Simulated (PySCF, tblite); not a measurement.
# C5H10O: protonation, NMR shifts, part 2 of 3

tblite 0.8.0 and PySCF 2.14.0. Atoms count from 0. Earlier steps stand in the parts before.

## Step 7: Infrared spectrum with GFN2-xTB

What the job is given:

```
{"job": {"kind": "ir", "xc": "GFN2-xTB", "basis": "xTB"}, "charge": 1, "multiplicity": 1}
C      2.145482    -0.496977    -0.010285
C      1.325636     0.695425     0.482144
C     -0.012296     0.692831    -0.200233
O     -1.069867     1.471665     0.466328
C     -1.179261     0.010797     0.368897
C     -2.298441    -0.529161    -0.457406
H      2.325985    -0.429965    -1.079220
H      3.105429    -0.507975     0.494941
H      1.636701    -1.433359     0.200647
H      1.850840     1.622888     0.249438
H      1.192406     0.638804     1.562819
H      0.019278     0.834272    -1.277118
H     -1.059713    -0.431587     1.354629
H     -2.357652    -0.050708    -1.433545
H     -3.250166    -0.416402     0.059362
H     -2.138630    -1.594223    -0.613996
H     -1.671930     1.935801    -0.151913
```

Standard output:

```text
mode    cm-1     km/mol
  1      69.5      0.65
  2     152.8      1.69
  3     185.8      0.28
  4     198.5      1.16
  5     283.3      0.06
  6     350.1      4.25
  7     423.6      5.47
  8     461.3      5.40
  9     759.8     10.35
 10     801.8     53.82
 11     839.3     18.47
 12     874.6     98.81
 13     926.6     41.27
 14     948.2     75.94
 15     981.0     27.07
 16    1016.9     54.46
 17    1042.8     26.95
 18    1073.5     17.21
 19    1079.9      4.02
 20    1118.3     14.59
 21    1166.3      4.52
 22    1172.8     36.86
 23    1200.4      1.93
 24    1229.0      4.03
 25    1261.8     10.98
 26    1300.0      5.43
 27    1404.9     24.14
 28    1412.6     18.16
 29    1419.2     38.12
 30    1444.1     14.93
 31    1464.3     22.98
 32    1465.7      6.27
 33    1484.1     12.85
 34    1485.2     13.56
 35    3002.5      2.12
 36    3012.6      3.40
 37    3029.8      7.55
 38    3034.8      1.61
 39    3039.1      0.74
 40    3046.9      1.08
 41    3056.4      3.09
 42    3060.2     14.39
 43    3063.2     14.30
 44    3081.0      1.54
 45    3259.4    108.02
ZPE 395.866  H(298)-E 417.963  G(298)-E 314.641 kJ/mol  S 346.54 J/(mol K)
```

Which atoms move in the most intense modes:

```
cm⁻¹  km/mol                                   atoms
 802    53.8      C2 18 %, O3 14 %, H9 14 %, C4 11 %
 875    98.8                       H16 39 %, O3 31 %
 927    41.3                                H16 30 %
 948    75.9  H16 25 %, H11 17 %, H12 17 %, H14 13 %
1017    54.5                      H16 31 %, H10 11 %
1173    36.9     H16 14 %, C2 13 %, C4 13 %, C1 11 %
1419    38.1      H7 16 %, C4 15 %, C2 14 %, H8 14 %
3259   108.0                                H16 94 %
```

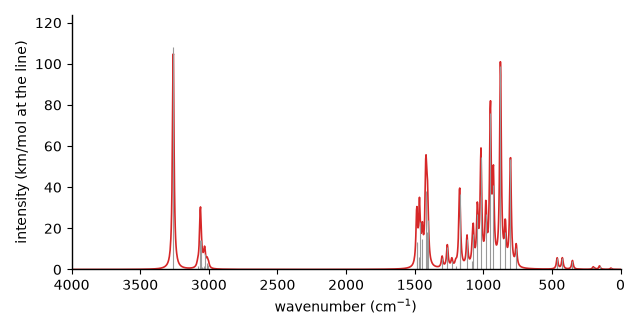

The infrared spectrum from these modes, unscaled. Lines are broadened to a width of 14 cm⁻¹ (Lorentzian).

## Step 8: Optimising the geometry at PBE0-D3(BJ)/def2-SVP

This step treats C₅H₁₁O+, `CC[C@@H]1[OH+][C@H]1C`.

The job, as its differences from that of step 7:

```diff
@@ -1,2 +1,2 @@
-{"job": {"kind": "ir", "xc": "GFN2-xTB", "basis": "xTB"}, "charge": 1, "multiplicity": 1}
+{"job": {"xc": "PBE0", "basis": "def2-SVP", "d3": "d3bj", "grid": 1, "kind": "geom"}, "charge": 1, "multiplicity": 1}
 C      2.145482    -0.496977    -0.010285
```

Standard output:

```text
step   0  E = -271.55725915  max force = 0.028479
step   1  E = -271.56089042  max force = 0.005549
step   2  E = -271.56107819  max force = 0.000773
step   3  E = -271.56108359  max force = 0.000200
optimisation converged
```

It took 48 s on 1 thread of Arm Neoverse N1, shared host; peak memory 0.6 GiB.

Step by step:

```
step  energy from step 0 (eV)  largest force component (eV/Å)
   0                   0.0000                          1.4644
   1                  -0.0988                          0.2853
   2                  -0.1039                          0.0397
   3                  -0.1041                          0.0103
```

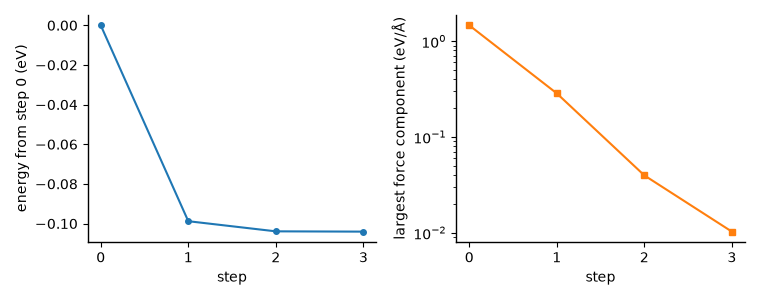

Energy and force, step by step.

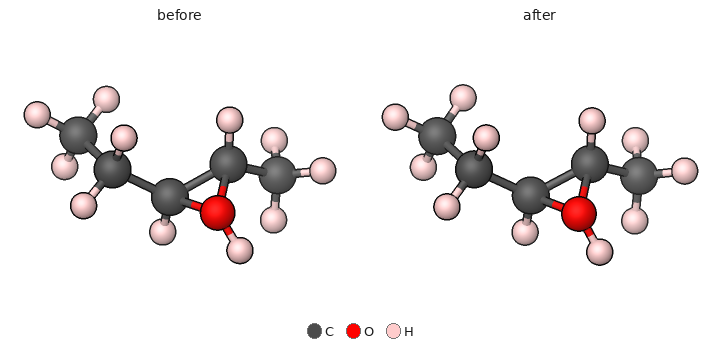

The geometry before (left) and after (right).

Close pairs (by a distance rule), those that changed most:

```
  bond  before (Å)  after (Å)  change (Å)
 C2–O3       1.473      1.529      +0.056
 O3–C4       1.468      1.524      +0.056
 C0–H6       1.086      1.100      +0.014
 C0–H8       1.086      1.100      +0.014
C5–H15       1.088      1.102      +0.014
 C1–C2       1.502      1.488      -0.013
 C0–H7       1.085      1.098      +0.013
C5–H13       1.089      1.100      +0.012
```

The next job starts from the end point, and lists it.

```
                         at the end point                value
  point group (found at 0.08 Å tolerance)                   C1
rotational constants (GHz, main isotopes)  6.655, 2.123, 1.769
```

## Step 9: Single point (C₅H₁₁O+): M06-2X/def2-TZVP

Geometry: PBE0-D3(BJ)/def2-SVP.

What the job is given:

```
{"job": {"kind": "sp", "xc": "M06-2X", "basis": "def2-TZVP", "grid": 3}, "charge": 1, "multiplicity": 1}
C      2.184564    -0.472929     0.000486
C      1.312757     0.683066     0.488666
C     -0.008167     0.642180    -0.196213
O     -1.082445     1.495587     0.477744
C     -1.190647    -0.019102     0.352308
C     -2.313734    -0.535162    -0.470120
H      2.370766    -0.417484    -1.082346
H      3.159185    -0.435213     0.505022
H      1.732360    -1.450571     0.224859
H      1.794845     1.648103     0.267932
H      1.161944     0.630125     1.578069
H     -0.013223     0.821031    -1.279364
H     -1.094196    -0.415566     1.369319
H     -2.368485    -0.059635    -1.460781
H     -3.273281    -0.429536     0.055979
H     -2.144479    -1.612921    -0.625695
H     -1.653481     1.956132    -0.168560
```

Standard output:

```text
coarse grid: 58272 points
cycle   1  E = -271.9811170871  dE =  1.193e+00  |g| = 4.869e-01  |ddm| = 2.790e+00
cycle   2  E = -271.9995570646  dE = -1.844e-02  |g| = 4.411e-01  |ddm| = 9.321e-01
cycle   3  E = -272.0368811241  dE = -3.732e-02  |g| = 9.075e-02  |ddm| = 3.227e-01
cycle   4  E = -272.0380770483  dE = -1.196e-03  |g| = 4.477e-02  |ddm| = 7.719e-02
cycle   5  E = -272.0384478540  dE = -3.708e-04  |g| = 6.621e-03  |ddm| = 3.414e-02
cycle   6  E = -272.0384574201  dE = -9.566e-06  |g| = 1.206e-03  |ddm| = 7.021e-03
final grid: 192560 points
cycle   7  E = -272.0395108656  dE = -7.971e-06  |g| = 1.839e-03  |ddm| = 1.524e-02
cycle   8  E = -272.0395107338  dE =  1.319e-07  |g| = 2.160e-03  |ddm| = 2.611e-03
cycle   9  E = -272.0395115160  dE = -7.822e-07  |g| = 2.594e-04  |ddm| = 1.261e-03
cycle  10  E = -272.0395115281  dE = -1.213e-08  |g| = 1.065e-04  |ddm| = 2.439e-04
cycle  11  E = -272.0395115306  dE = -2.461e-09  |g| = 2.004e-05  |ddm| = 1.045e-04
converged SCF energy = -272.0395115306
```

Wall time 62 s (1 thread of Arm Neoverse N1, shared host); peak memory 0.75 GiB.

## Step 10: Single point (C5H10O): M06-2X/def2-TZVP in ethanol

Geometry: PBE0-D3(BJ)/def2-SVP.

What the job is given:

```
{"job": {"kind": "sp", "xc": "M06-2X", "basis": "def2-TZVP", "grid": 3, "solvent": "ethanol"}, "charge": 0, "multiplicity": 1}
C      2.199743    -0.452133    -0.016608
C      1.296804     0.659989     0.494452
C     -0.048991     0.666422    -0.175539
O     -1.076176     1.410134     0.447688
C     -1.222922     0.002825     0.399059
C     -2.350708    -0.529036    -0.433119
H      2.365087    -0.369591    -1.102721
H      3.185798    -0.422458     0.469709
H      1.761123    -1.443902     0.175867
H      1.773276     1.641853     0.330832
H      1.142404     0.572030     1.582092
H     -0.023288     0.768213    -1.272458
H     -1.082714    -0.489644     1.373831
H     -2.390838    -0.018578    -1.406135
H     -3.313991    -0.368055     0.075191
H     -2.235207    -1.610196    -0.605832
```

Standard output:

```text
final grid: 182752 points
cycle   1  E = -271.7244092386  dE = -6.914e-04  |g| = 2.800e-02  |ddm| = 1.962e-01
cycle   2  E = -271.7243497321  dE =  5.951e-05  |g| = 3.679e-02  |ddm| = 5.567e-02
cycle   3  E = -271.7245741618  dE = -2.244e-04  |g| = 1.951e-03  |ddm| = 2.547e-02
cycle   4  E = -271.7245756429  dE = -1.481e-06  |g| = 1.009e-03  |ddm| = 5.753e-03
cycle   5  E = -271.7245759405  dE = -2.976e-07  |g| = 2.938e-04  |ddm| = 2.424e-03
cycle   6  E = -271.7245759642  dE = -2.370e-08  |g| = 4.037e-05  |ddm| = 4.784e-04
cycle   7  E = -271.7245759647  dE = -4.790e-10  |g| = 1.632e-05  |ddm| = 1.221e-04
converged SCF energy = -271.7245759647
```

It took 54 s on 1 thread of Arm Neoverse N1, shared host; peak memory 0.86 GiB.

## Step 11: Single point (C₅H₁₁O+): M06-2X/def2-TZVP in ethanol

Geometry: PBE0-D3(BJ)/def2-SVP.

What the job is given:

```
{"job": {"kind": "sp", "xc": "M06-2X", "basis": "def2-TZVP", "grid": 3, "solvent": "ethanol"}, "charge": 1, "multiplicity": 1}
C      2.184564    -0.472929     0.000486
C      1.312757     0.683066     0.488666
C     -0.008167     0.642180    -0.196213
O     -1.082445     1.495587     0.477744
C     -1.190647    -0.019102     0.352308
C     -2.313734    -0.535162    -0.470120
H      2.370766    -0.417484    -1.082346
H      3.159185    -0.435213     0.505022
H      1.732360    -1.450571     0.224859
H      1.794845     1.648103     0.267932
H      1.161944     0.630125     1.578069
H     -0.013223     0.821031    -1.279364
H     -1.094196    -0.415566     1.369319
H     -2.368485    -0.059635    -1.460781
H     -3.273281    -0.429536     0.055979
H     -2.144479    -1.612921    -0.625695
H     -1.653481     1.956132    -0.168560
```

Standard output:

```text
final grid: 192560 points
cycle   1  E = -272.1322977152  dE = -1.823e-03  |g| = 2.002e-02  |ddm| = 3.825e-01
cycle   2  E = -272.1323968202  dE = -9.910e-05  |g| = 1.335e-02  |ddm| = 5.628e-02
cycle   3  E = -272.1324359665  dE = -3.915e-05  |g| = 3.695e-03  |ddm| = 1.305e-02
cycle   4  E = -272.1324389499  dE = -2.983e-06  |g| = 1.855e-03  |ddm| = 5.357e-03
cycle   5  E = -272.1324395954  dE = -6.455e-07  |g| = 5.704e-04  |ddm| = 2.176e-03
cycle   6  E = -272.1324396619  dE = -6.653e-08  |g| = 6.531e-05  |ddm| = 5.703e-04
cycle   7  E = -272.1324396630  dE = -1.100e-09  |g| = 2.741e-05  |ddm| = 1.051e-04
converged SCF energy = -272.1324396630
```

It took 58 s on 1 thread of Arm Neoverse N1, shared host; peak memory 0.89 GiB.

## Step 12: Single point (C5H10O): M06-2X/def2-TZVP in water

Geometry: PBE0-D3(BJ)/def2-SVP.

What the job is given:

```
{"job": {"kind": "sp", "xc": "M06-2X", "basis": "def2-TZVP", "grid": 3, "solvent": "water"}, "charge": 0, "multiplicity": 1}
C      2.199743    -0.452133    -0.016608
C      1.296804     0.659989     0.494452
C     -0.048991     0.666422    -0.175539
O     -1.076176     1.410134     0.447688
C     -1.222922     0.002825     0.399059
C     -2.350708    -0.529036    -0.433119
H      2.365087    -0.369591    -1.102721
H      3.185798    -0.422458     0.469709
H      1.761123    -1.443902     0.175867
H      1.773276     1.641853     0.330832
H      1.142404     0.572030     1.582092
H     -0.023288     0.768213    -1.272458
H     -1.082714    -0.489644     1.373831
H     -2.390838    -0.018578    -1.406135
H     -3.313991    -0.368055     0.075191
H     -2.235207    -1.610196    -0.605832
```

Standard output:

```text
final grid: 182752 points
cycle   1  E = -271.7246967351  dE = -7.598e-04  |g| = 2.900e-02  |ddm| = 2.040e-01
cycle   2  E = -271.7246371057  dE =  5.963e-05  |g| = 3.791e-02  |ddm| = 5.793e-02
cycle   3  E = -271.7248751681  dE = -2.381e-04  |g| = 2.075e-03  |ddm| = 2.619e-02
cycle   4  E = -271.7248768980  dE = -1.730e-06  |g| = 1.070e-03  |ddm| = 6.342e-03
cycle   5  E = -271.7248772345  dE = -3.365e-07  |g| = 3.067e-04  |ddm| = 2.582e-03
cycle   6  E = -271.7248772603  dE = -2.580e-08  |g| = 4.160e-05  |ddm| = 4.920e-04
cycle   7  E = -271.7248772608  dE = -5.140e-10  |g| = 1.714e-05  |ddm| = 1.279e-04
converged SCF energy = -271.7248772608
```

Wall time 52 s (1 thread of Arm Neoverse N1, shared host); peak memory 0.86 GiB.

## Step 13: Single point (C₅H₁₁O+): M06-2X/def2-TZVP in water

Geometry: PBE0-D3(BJ)/def2-SVP.

What the job is given:

```
{"job": {"kind": "sp", "xc": "M06-2X", "basis": "def2-TZVP", "grid": 3, "solvent": "water"}, "charge": 1, "multiplicity": 1}
C      2.184564    -0.472929     0.000486
C      1.312757     0.683066     0.488666
C     -0.008167     0.642180    -0.196213
O     -1.082445     1.495587     0.477744
C     -1.190647    -0.019102     0.352308
C     -2.313734    -0.535162    -0.470120
H      2.370766    -0.417484    -1.082346
H      3.159185    -0.435213     0.505022
H      1.732360    -1.450571     0.224859
H      1.794845     1.648103     0.267932
H      1.161944     0.630125     1.578069
H     -0.013223     0.821031    -1.279364
H     -1.094196    -0.415566     1.369319
H     -2.368485    -0.059635    -1.460781
H     -3.273281    -0.429536     0.055979
H     -2.144479    -1.612921    -0.625695
H     -1.653481     1.956132    -0.168560
```

Standard output:

```text
final grid: 192560 points
cycle   1  E = -272.1351340926  dE = -1.988e-03  |g| = 2.077e-02  |ddm| = 3.971e-01
cycle   2  E = -272.1352441918  dE = -1.101e-04  |g| = 1.379e-02  |ddm| = 6.057e-02
cycle   3  E = -272.1352859495  dE = -4.176e-05  |g| = 3.920e-03  |ddm| = 1.361e-02
cycle   4  E = -272.1352893477  dE = -3.398e-06  |g| = 1.969e-03  |ddm| = 5.866e-03
cycle   5  E = -272.1352900800  dE = -7.323e-07  |g| = 5.938e-04  |ddm| = 2.360e-03
cycle   6  E = -272.1352901525  dE = -7.246e-08  |g| = 6.761e-05  |ddm| = 6.019e-04
cycle   7  E = -272.1352901537  dE = -1.179e-09  |g| = 2.869e-05  |ddm| = 1.105e-04
converged SCF energy = -272.1352901537
```

Wall time 58 s (1 thread of Arm Neoverse N1, shared host); peak memory 0.89 GiB.

## Step 14: Protonation: M06-2X/def2-TZVP

This step combines the energies above: geometries from PBE0-D3(BJ)/def2-SVP, zero-point and thermal terms from GFN2-xTB.

What the job is given:

```
{"job": {"kind": "pa", "geom": {"xc": "PBE0", "basis": "def2-SVP", "d3": "d3bj", "grid": 1}, "level": {"xc": "M06-2X", "basis": "def2-TZVP", "grid": 3, "solvents": ["ethanol", "water"]}}, "charge": 0, "multiplicity": 1}
C      2.199743    -0.452133    -0.016608
C      1.296804     0.659989     0.494452
C     -0.048991     0.666422    -0.175539
O     -1.076176     1.410134     0.447688
C     -1.222922     0.002825     0.399059
C     -2.350708    -0.529036    -0.433119
H      2.365087    -0.369591    -1.102721
H      3.185798    -0.422458     0.469709
H      1.761123    -1.443902     0.175867
H      1.773276     1.641853     0.330832
H      1.142404     0.572030     1.582092
H     -0.023288     0.768213    -1.272458
H     -1.082714    -0.489644     1.373831
H     -2.390838    -0.018578    -1.406135
H     -3.313991    -0.368055     0.075191
H     -2.235207    -1.610196    -0.605832
```

Output (the driver's rows laid out field by field):

```text
protonation site by site, M06-2X/def2-TZVP // PBE0-D3(BJ)/def2-SVP

row 1
  formula                 C5H11O
  charge                  1
  multiplicity            1
  smiles                  CC[C@@H]1[OH+][C@H]1C
  kept                    yes
  pieces                  1
  point_group             C1
  atom                    3
  element                 O
  electronic              843.08
  enthalpy                820.63
  free_energy             788.97
  solution                ethanol 1016.73, water 1023.43
  share_gas               1.0
  share_solution          ethanol 1.0, water 1.0
```

It took 7.6 min on 1 thread of Arm Neoverse N1, shared host; peak memory 0.89 GiB.

Energy given off on adding a proton (kJ/mol, gas phase, 298 K for the thermal columns):

```
site                product  electronic  enthalpy  free energy
  O3  CC[C@@H]1[OH+][C@H]1C       843.1     820.6        789.0
```

Free energies in a continuum (kJ/mol, same sign; the bare proton is left unsolvated, so these are no solution acidities or basicities): ethanol: O3 1016.7; water: O3 1023.4.

[end of part 2 of 3]
